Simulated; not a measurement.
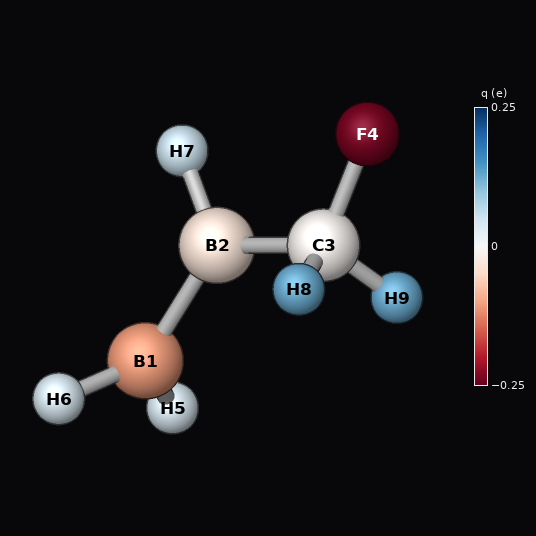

Atoms are coloured by their Mulliken charges. Computed geometry: PBE0-D4/def2-TZVP optimisation. No frequency run is at hand to confirm it as a minimum. Properties computed with RKS PBE0-D4/def2-TZVP.

> Which atom carries the highest charge (most positive or least negative)?

H8, H9 (0.12 e).

> And the lowest?

F4 (−0.24 e).

Give the Mulliken charges atom by atom.

```tsv
atom	value (e)
B1	−0.11
B2	−0.03
C3	−0.01
F4	−0.24
H5	0.04
H6	0.04
H7	0.05
H8	0.12
H9	0.12
```

Mulliken values depend strongly on the basis set and can even reverse the polarity of a bond.

The PBE0-D4/def2-TZVP run behind this (9 atoms in its input) took 28 s of wall time on 2 threads of Arm Neoverse V2. The host was shared, and the program was a development build.
